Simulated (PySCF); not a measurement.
**Run report: C$_{12}$H$_{20}$N (charge +1), geometry relaxation**

The run: geometry relaxation of C$_{12}$H$_{20}$N, charge +1. Method and program: PBE0-D3(BJ)/def2-SVP geometry optimisation, gas phase (PySCF 2.14.0).

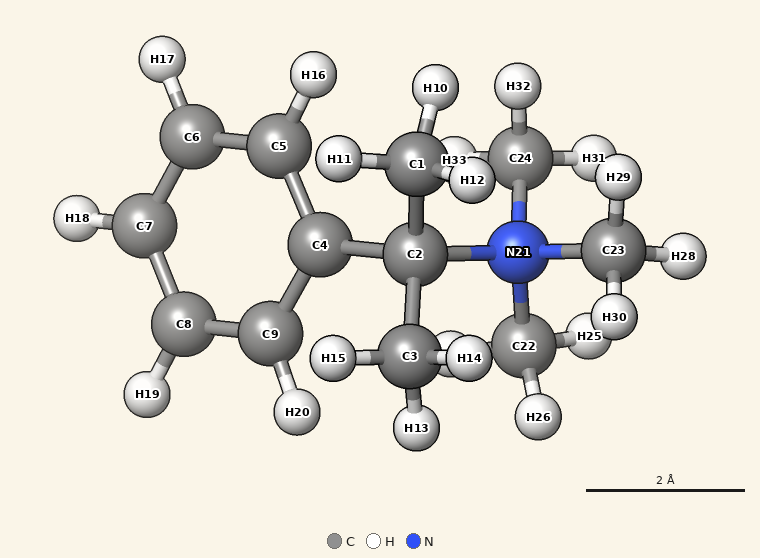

Fig. 1: The starting structure (ball-and-stick view, seen at a tilt; atoms are numbered from 1 in the order of the input). Bond lengths as drawn: C–C 1.38 to 1.53 Å, C–H 1.08 to 1.09 Å and C–N 1.47 to 1.56 Å.

Input
```
{"job": {"xc": "PBE0", "basis": "def2-SVP", "d3": "d3bj", "grid": 1, "kind": "geom"}, "charge": 1, "multiplicity": 1}
C     -2.078727     0.930444     0.067636
C     -1.108701    -0.159964     0.534408
C     -1.693874    -1.485424     0.037788
C      0.287043     0.068798    -0.043055
C      0.751687     1.358247    -0.302229
C      2.009239     1.572117    -0.837874
C      2.839051     0.502830    -1.125740
C      2.390579    -0.782988    -0.883024
C      1.130330    -0.998150    -0.351042
H     -1.895736     1.908016     0.500038
H     -1.974426     1.029507    -1.010321
H     -3.110693     0.653918     0.265656
H     -1.167413    -2.365713     0.386791
H     -2.744055    -1.584597     0.298981
H     -1.634821    -1.483232    -1.048129
H      0.137341     2.220252    -0.100657
H      2.336253     2.581357    -1.032745
H      3.819790     0.669266    -1.541829
H      3.019130    -1.629542    -1.111508
H      0.816194    -2.018761    -0.203127
N     -1.007280    -0.158324     2.093442
C     -0.203577    -1.300661     2.572492
C     -2.337619    -0.237447     2.724870
C     -0.346396     1.068016     2.582952
H     -0.010635    -1.188257     3.637963
H     -0.733404    -2.237594     2.424425
H      0.749563    -1.332037     2.048524
H     -2.219712    -0.325857     3.803659
H     -2.916638     0.657958     2.516523
H     -2.881485    -1.108637     2.370654
H     -0.310382     1.049548     3.670622
H     -0.894903     1.955169     2.280356
H      0.669362     1.129727     2.199149
```

The first line tells a small driver script what to run in PySCF; the rest is the geometry in Å.

Run on 1 CPU thread, shared host.

Launched with:
```bash
OMP_NUM_THREADS=1 python <driver script> task.json out
```

Output
```
step   0  E = -522.86080801  max force = 0.015901
step   1  E = -522.86435960  max force = 0.002381
step   2  E = -522.86445507  max force = 0.000192
step   3  E = -522.86447931  max force = 0.000356
step   4  E = -522.86447747  max force = 0.000258
optimisation converged
```

Trajectory as extended XYZ (Å, eV, eV/Å), 5 frames, from step=0 to step=4
```
33
Properties=species:S:1:pos:R:3:forces:R:3 step=0 energy=-14227.76728
C    -2.0787    0.9304    0.0676    0.2319  -0.2775   0.2750
C    -1.1087   -0.1600    0.5344   -0.1275  -0.0114  -0.8177
C    -1.6939   -1.4854    0.0378    0.1649   0.3276   0.3106
C     0.2870    0.0688   -0.0431   -0.2354  -0.0319   0.1836
C     0.7517    1.3582   -0.3022    0.0013  -0.0691  -0.0692
C     2.0092    1.5721   -0.8379    0.0115   0.0280   0.0266
C     2.8390    0.5028   -1.1257   -0.0560  -0.0243   0.0261
C     2.3906   -0.7830   -0.8830    0.0299  -0.0224   0.0247
C     1.1303   -0.9981   -0.3510   -0.0177   0.0580  -0.0525
H    -1.8957    1.9080    0.5000    0.0859   0.4275   0.1403
H    -1.9744    1.0295   -1.0103    0.0477   0.0207  -0.3446
H    -3.1107    0.6539    0.2657   -0.3832  -0.0729   0.0969
H    -1.1674   -2.3657    0.3868    0.2403  -0.3775   0.0956
H    -2.7441   -1.5846    0.2990   -0.3888  -0.0584   0.1195
H    -1.6348   -1.4832   -1.0481    0.0228   0.0195  -0.3545
H     0.1373    2.2203   -0.1007   -0.3170   0.3741   0.0865
H     2.3363    2.5814   -1.0328    0.1612   0.4675  -0.0941
H     3.8198    0.6693   -1.5418    0.4605   0.0791  -0.2046
H     3.0191   -1.6295   -1.1115    0.2895  -0.3826  -0.1188
H     0.8162   -2.0188   -0.2031   -0.1797  -0.4442   0.0819
N    -1.0073   -0.1583    2.0934    0.0075  -0.0005   0.1167
C    -0.2036   -1.3007    2.5725    0.2299  -0.3376   0.1297
C    -2.3376   -0.2374    2.7249   -0.3586  -0.0219   0.1451
C    -0.3464    1.0680    2.5829    0.2361   0.3495   0.1586
H    -0.0106   -1.1883    3.6380   -0.0260   0.1403   0.2860
H    -0.7334   -2.2376    2.4244   -0.2092  -0.2027  -0.1123
H     0.7496   -1.3320    2.0485    0.2008   0.0658  -0.1487
H    -2.2197   -0.3259    3.8037    0.1336  -0.0119   0.2823
H    -2.9166    0.6580    2.5165   -0.0957   0.2779  -0.1176
H    -2.8815   -1.1086    2.3706   -0.0843  -0.2714  -0.1744
H    -0.3104    1.0495    3.6706   -0.0684  -0.1257   0.3024
H    -0.8949    1.9552    2.2804   -0.2242   0.1867  -0.1671
H     0.6694    1.1297    2.1991    0.2163  -0.0783  -0.1118
33
Properties=species:S:1:pos:R:3:forces:R:3 step=1 energy=-14227.86392
C    -2.0844    0.9322    0.0786   -0.0340   0.0539  -0.0632
C    -1.1078   -0.1603    0.5060   -0.0081  -0.0031   0.1224
C    -1.6856   -1.4944    0.0447   -0.0198  -0.0605  -0.0649
C     0.2909    0.0750   -0.0580    0.0233  -0.0001  -0.0436
C     0.7508    1.3720   -0.3314   -0.0566   0.0531   0.0483
C     2.0188    1.5912   -0.8605    0.0221   0.0656  -0.0226
C     2.8563    0.5152   -1.1428    0.0802   0.0140  -0.0265
C     2.4114   -0.7802   -0.8969    0.0392  -0.0531  -0.0196
C     1.1426   -0.9964   -0.3659   -0.0360  -0.0707   0.0401
H    -1.8769    1.9256    0.4971    0.0129  -0.0256  -0.0093
H    -2.0131    1.0276   -1.0138   -0.0177   0.0024   0.0183
H    -3.1240    0.6660    0.3115    0.0189   0.0064   0.0063
H    -1.1197   -2.3773    0.3644    0.0083   0.0319  -0.0121
H    -2.7338   -1.6199    0.3489    0.0213  -0.0029   0.0111
H    -1.6715   -1.4902   -1.0543   -0.0183  -0.0071   0.0203
H     0.1178    2.2397   -0.1358    0.0133  -0.0267  -0.0171
H     2.3495    2.6130   -1.0630   -0.0114  -0.0311   0.0048
H     3.8504    0.6860   -1.5642   -0.0370  -0.0052   0.0145
H     3.0504   -1.6354   -1.1308   -0.0174   0.0265   0.0095
H     0.8220   -2.0281   -0.2078    0.0069   0.0321  -0.0124
N    -1.0097   -0.1624    2.1075    0.0052  -0.0040   0.0010
C    -0.2109   -1.3220    2.5955   -0.0276   0.0363  -0.0075
C    -2.3597   -0.2367    2.7325    0.0256   0.0001  -0.0080
C    -0.3410    1.0717    2.6091   -0.0282  -0.0326  -0.0127
H    -0.0558   -1.2015    3.6741   -0.0005  -0.0113   0.0125
H    -0.7538   -2.2537    2.4123    0.0033  -0.0162  -0.0056
H     0.7567   -1.3330    2.0838    0.0281  -0.0073  -0.0022
H    -2.2318   -0.3273    3.8179   -0.0063  -0.0011   0.0139
H    -2.9239    0.6743    2.5115   -0.0113   0.0044   0.0008
H    -2.8952   -1.1150    2.3591   -0.0115  -0.0038  -0.0045
H    -0.3474    1.0412    3.7050   -0.0031   0.0105   0.0130
H    -0.8880    1.9562    2.2698    0.0057   0.0175  -0.0041
H     0.6886    1.1026    2.2416    0.0308   0.0076  -0.0007
33
Properties=species:S:1:pos:R:3:forces:R:3 step=2 energy=-14227.86652
C    -2.0881    0.9289    0.0762    0.0005   0.0038   0.0052
C    -1.1091   -0.1628    0.5068    0.0020   0.0009   0.0031
C    -1.6834   -1.4995    0.0431    0.0025  -0.0043   0.0046
C     0.2904    0.0755   -0.0599   -0.0050  -0.0003   0.0047
C     0.7458    1.3743   -0.3348    0.0049   0.0003  -0.0058
C     2.0148    1.5964   -0.8635   -0.0003  -0.0024   0.0042
C     2.8578    0.5219   -1.1397   -0.0024  -0.0005  -0.0020
C     2.4166   -0.7751   -0.8908   -0.0008   0.0025   0.0039
C     1.1467   -0.9947   -0.3609    0.0060   0.0007  -0.0051
H    -1.8730    1.9232    0.4873   -0.0013  -0.0072  -0.0048
H    -2.0269    1.0170   -1.0167   -0.0021  -0.0032   0.0013
H    -3.1255    0.6663    0.3211    0.0059   0.0060   0.0017
H    -1.0990   -2.3764    0.3438   -0.0008   0.0099  -0.0064
H    -2.7226   -1.6394    0.3699    0.0086  -0.0075   0.0053
H    -1.6935   -1.4865   -1.0553   -0.0076   0.0032   0.0012
H     0.1088    2.2397   -0.1466   -0.0004  -0.0055  -0.0022
H     2.3418    2.6180   -1.0689   -0.0040  -0.0052  -0.0010
H     3.8510    0.6948   -1.5598   -0.0051   0.0003   0.0028
H     3.0589   -1.6280   -1.1204   -0.0021   0.0054   0.0027
H     0.8291   -2.0264   -0.2034    0.0012   0.0046   0.0010
N    -1.0099   -0.1634    2.1069   -0.0002  -0.0021  -0.0057
C    -0.2140   -1.3244    2.5954    0.0015   0.0013  -0.0010
C    -2.3597   -0.2334    2.7335   -0.0013   0.0008  -0.0012
C    -0.3374    1.0694    2.6067    0.0035  -0.0020  -0.0001
H    -0.0699   -1.2116    3.6769   -0.0031  -0.0054  -0.0059
H    -0.7528   -2.2569    2.4004    0.0054   0.0054  -0.0006
H     0.7600   -1.3318    2.0939   -0.0058   0.0003   0.0050
H    -2.2323   -0.3263    3.8193   -0.0006  -0.0004  -0.0068
H    -2.9215    0.6802    2.5147    0.0038  -0.0069   0.0021
H    -2.9000   -1.1088    2.3591    0.0012   0.0076   0.0015
H    -0.3534    1.0462    3.7032   -0.0027   0.0051  -0.0064
H    -0.8746    1.9568    2.2575    0.0059  -0.0039   0.0007
H     0.6968    1.0929    2.2486   -0.0073  -0.0014   0.0040
33
Properties=species:S:1:pos:R:3:forces:R:3 step=3 energy=-14227.86718
C    -2.0936    0.9211    0.0775    0.0097  -0.0088   0.0094
C    -1.1096   -0.1668    0.5072   -0.0024   0.0000  -0.0183
C    -1.6788   -1.5063    0.0451    0.0061   0.0109   0.0094
C     0.2884    0.0766   -0.0618   -0.0027   0.0021   0.0027
C     0.7361    1.3768   -0.3435    0.0106  -0.0116  -0.0065
C     2.0047    1.6041   -0.8710   -0.0051  -0.0141   0.0027
C     2.8553    0.5336   -1.1395   -0.0169  -0.0033   0.0071
C     2.4218   -0.7648   -0.8842   -0.0080   0.0123   0.0026
C     1.1521   -0.9897   -0.3558    0.0067   0.0124  -0.0054
H    -1.8767    1.9171    0.4828   -0.0038   0.0039   0.0010
H    -2.0402    1.0041   -1.0161    0.0025  -0.0013  -0.0008
H    -3.1287    0.6586    0.3310   -0.0014  -0.0010  -0.0007
H    -1.0768   -2.3774    0.3251    0.0004  -0.0027  -0.0006
H    -2.7082   -1.6626    0.3944   -0.0010  -0.0034   0.0020
H    -1.7142   -1.4844   -1.0525   -0.0021   0.0025  -0.0017
H     0.0932    2.2388   -0.1618   -0.0035   0.0028   0.0006
H     2.3252    2.6263   -1.0819   -0.0008   0.0047  -0.0020
H     3.8481    0.7104   -1.5583    0.0051   0.0023  -0.0023
H     3.0696   -1.6147   -1.1081    0.0041  -0.0025   0.0007
H     0.8407   -2.0223   -0.1945    0.0018  -0.0040   0.0043
N    -1.0082   -0.1652    2.1064    0.0008  -0.0005   0.0010
C    -0.2166   -1.3286    2.5956    0.0021  -0.0047   0.0006
C    -2.3572   -0.2283    2.7355   -0.0022   0.0014   0.0009
C    -0.3299    1.0656    2.6030    0.0051   0.0032   0.0011
H    -0.0810   -1.2217    3.6787    0.0002   0.0004  -0.0037
H    -0.7539   -2.2600    2.3917    0.0009   0.0039   0.0007
H     0.7613   -1.3342    2.1018   -0.0054   0.0002   0.0005
H    -2.2285   -0.3251    3.8206    0.0014  -0.0008  -0.0046
H    -2.9139    0.6891    2.5205    0.0038  -0.0014   0.0009
H    -2.9043   -1.0989    2.3600    0.0005   0.0024   0.0002
H    -0.3541    1.0504    3.6995   -0.0006   0.0004  -0.0028
H    -0.8571    1.9549    2.2438    0.0009  -0.0036   0.0005
H     0.7070    1.0795    2.2524   -0.0067  -0.0022   0.0007
33
Properties=species:S:1:pos:R:3:forces:R:3 step=4 energy=-14227.86713
C    -2.1005    0.9106    0.0807    0.0049  -0.0061   0.0044
C    -1.1098   -0.1718    0.5079   -0.0007  -0.0001  -0.0132
C    -1.6729   -1.5146    0.0487    0.0015   0.0076   0.0051
C     0.2855    0.0784   -0.0642   -0.0016   0.0015   0.0034
C     0.7228    1.3801   -0.3546    0.0053  -0.0074  -0.0041
C     1.9897    1.6141   -0.8827   -0.0029  -0.0070   0.0021
C     2.8494    0.5491   -1.1429   -0.0084  -0.0018   0.0027
C     2.4264   -0.7509   -0.8791   -0.0040   0.0060   0.0021
C     1.1582   -0.9826   -0.3504    0.0031   0.0070  -0.0042
H    -1.8880    1.9078    0.4855   -0.0032   0.0044   0.0029
H    -2.0503    0.9937   -1.0131    0.0028   0.0011  -0.0015
H    -3.1336    0.6430    0.3368   -0.0021  -0.0041  -0.0016
H    -1.0571   -2.3806    0.3136    0.0014  -0.0041   0.0016
H    -2.6944   -1.6845    0.4144   -0.0035   0.0001   0.0001
H    -1.7273   -1.4871   -1.0480    0.0004   0.0006  -0.0023
H     0.0730    2.2380   -0.1789   -0.0033   0.0029   0.0003
H     2.3019    2.6376   -1.1003   -0.0008   0.0044  -0.0022
H     3.8412    0.7312   -1.5618    0.0038   0.0022  -0.0023
H     3.0814   -1.5971   -1.0964    0.0039  -0.0021   0.0002
H     0.8555   -2.0168   -0.1826    0.0020  -0.0038   0.0041
N    -1.0049   -0.1678    2.1069    0.0004   0.0000   0.0020
C    -0.2180   -1.3340    2.5965    0.0004  -0.0041   0.0006
C    -2.3528   -0.2231    2.7390   -0.0015   0.0009   0.0012
C    -0.3199    1.0609    2.5992    0.0039   0.0027   0.0007
H    -0.0836   -1.2284    3.6798    0.0024   0.0027  -0.0008
H    -0.7581   -2.2633    2.3910   -0.0015   0.0010   0.0018
H     0.7605   -1.3424    2.1042   -0.0022  -0.0009  -0.0020
H    -2.2220   -0.3245    3.8234    0.0012  -0.0009  -0.0006
H    -2.9031    0.6991    2.5286    0.0021   0.0016   0.0004
H    -2.9074   -1.0882    2.3621   -0.0006  -0.0007  -0.0005
H    -0.3482    1.0521    3.6956    0.0006  -0.0013   0.0004
H    -0.8396    1.9517    2.2330   -0.0016  -0.0008   0.0002
H     0.7180    1.0661    2.2519   -0.0024  -0.0012  -0.0008
```

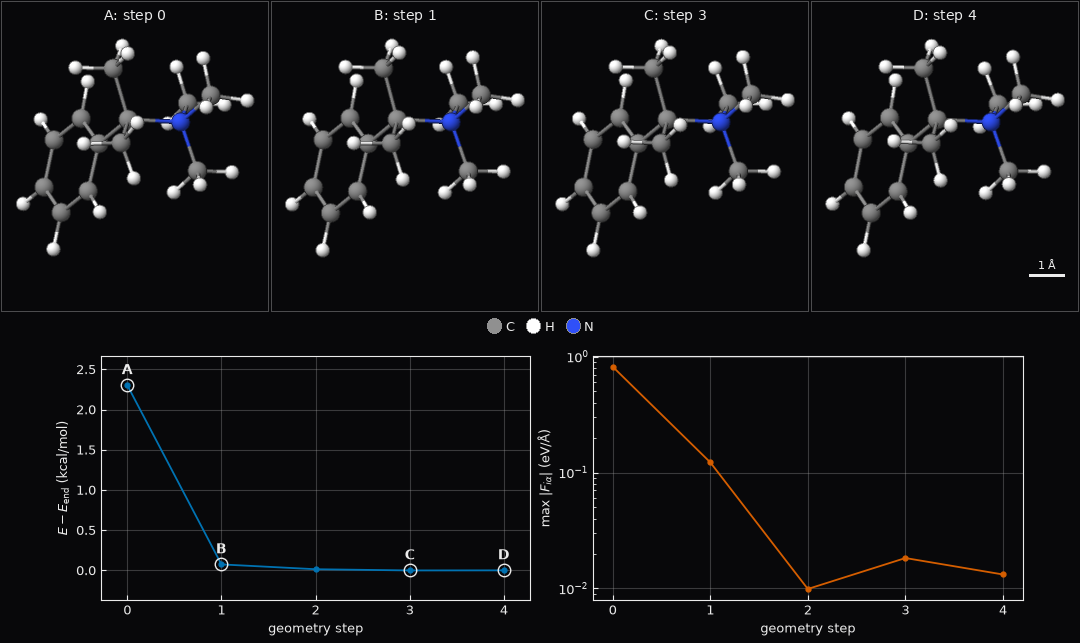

Fig. 2: Frames of the relaxation (ball-and-stick view, seen at a tilt) above the curves, on which the letters mark them (steps are counted from 0).

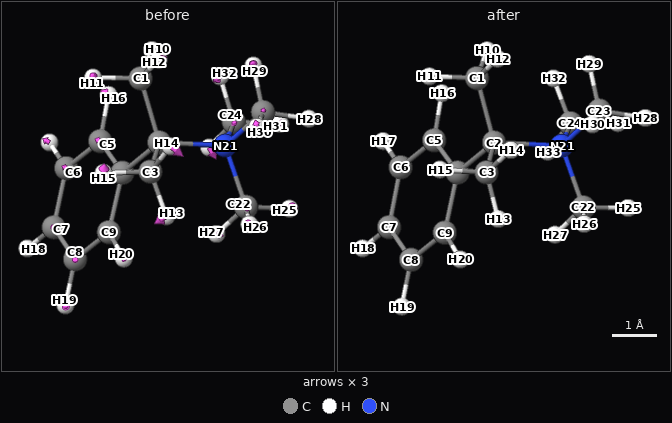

Fig. 3: Before (left) and after (right) the relaxation, at one scale (ball-and-stick view, seen at a tilt). The pink arrows give the displacements, magnified 3 times. Over 4 geometry steps the energy falls by 2.30 kcal/mol. The largest force component goes from 0.82 to 0.013 eV/Å. The largest move after the best rigid fit is that of H14, 0.13 Å. By element the largest moves are H 0.13 Å, C 0.05 Å, N 0.01 Å. Among the contacts that change: C2–N21 1.562 → 1.602 Å, N21–C23 1.475 → 1.490 Å, C5–H16 1.078 → 1.091 Å, N21–C22 1.477 → 1.490 Å. (Atoms are counted from 1 in the order of the input.)

Key numbers

```tsv
quantity	value
outcome	converged
total energy	−522.864477 hartree
point group	C1
wall time	5.7 min
peak memory	1.5 GiB
```

Hardware: one thread of Arm Neoverse V1. The machine was shared with other jobs.
